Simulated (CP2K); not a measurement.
# Core excitations of carbon dioxide at the O K edge

The O K edge of one free molecule of carbon dioxide (CO₂), computed by linear-response time-dependent DFT in CP2K (PBE with 45 % exact exchange, aug-cc-pVTZ basis) at a relaxed geometry; the core level is corrected by the GW2X method. Each line is drawn as a Gaussian of 0.4 eV full width. The dashed line marks the ionisation threshold.

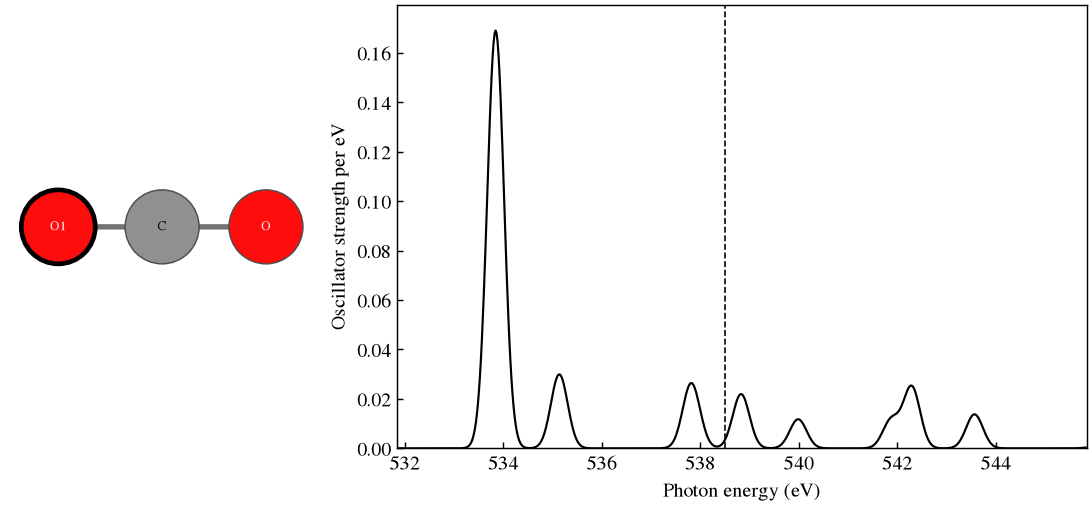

The first maximum lies at 533.8 eV, 4.7 eV below the threshold at 538.5 eV. O1 stands for two atoms with the same bonds; the curves are for one atom. Vibrations and relativity are left out; lines and thresholds can be off by up to about 3 eV. Above the threshold the continuum is cut into single lines by the finite basis, so their positions mean little.

Cost of the run (CP2K, core-level spectrum, PBEh(45%), all-electron, CO2, 3 atoms, basis aug-cc-pVTZ): 14 s of wall time on 2 threads of Arm Neoverse V1, shared host.
